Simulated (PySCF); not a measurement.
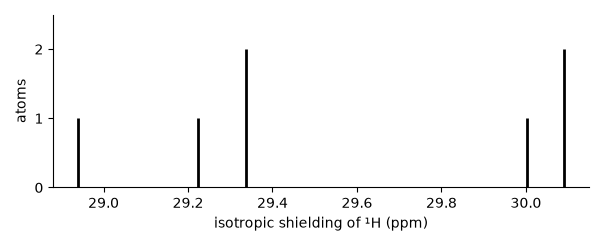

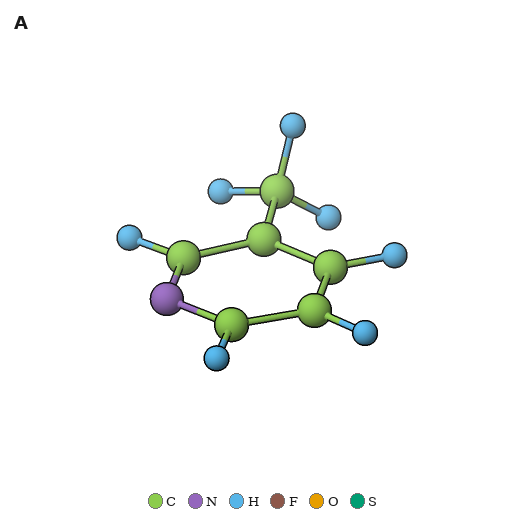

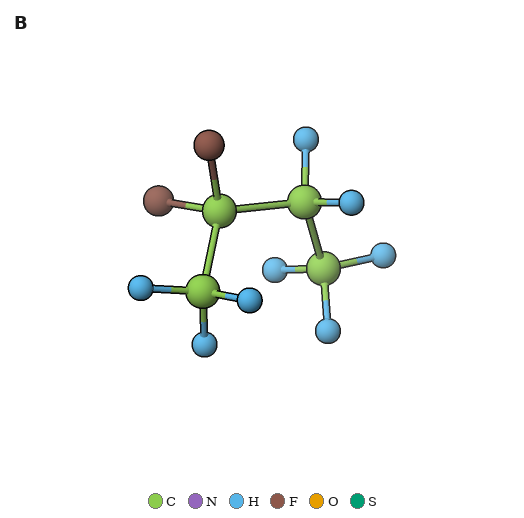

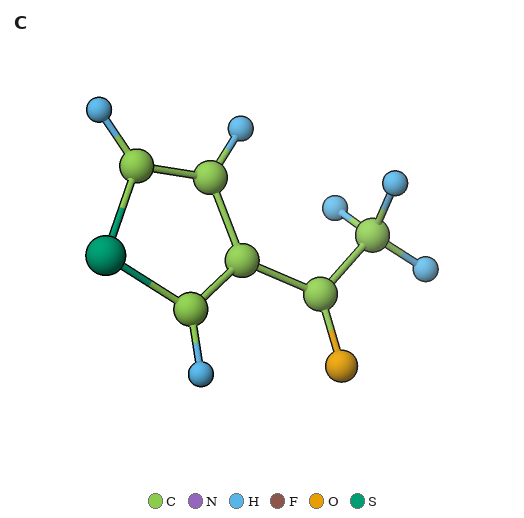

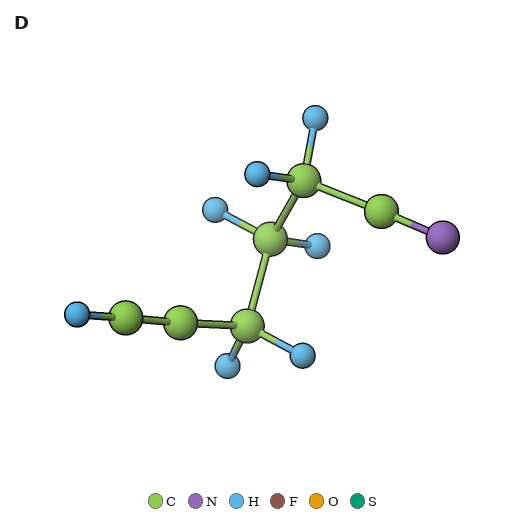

The sticks are computed shieldings of one of the molecules, for one fixed geometry (PBE0-D3(BJ)/def2-TZVP) with near-equal lines merged to their mean. Low shielding means a high chemical shift. Method: GIAO WP04/pcSseg-2 NMR shielding, non-relativistic, IEF-PCM chloroform (PySCF 2.14.0).

Question: Which molecule gives this pattern?

Answer: D, `C#CCCCC#N`. Its 7 H atoms give lines at 28.94, 29.22, 29.34 (2 atoms), 30.00, 30.09 (2 atoms) ppm.

Cost: 4 timed runs behind this (WP04/pcSseg-2 NMR shielding; inputs of 14 atoms) took 40 to 70 s of wall time each, on one thread of various AMD EPYC and Intel Xeon processors. The hosts were shared, so the times are rough.
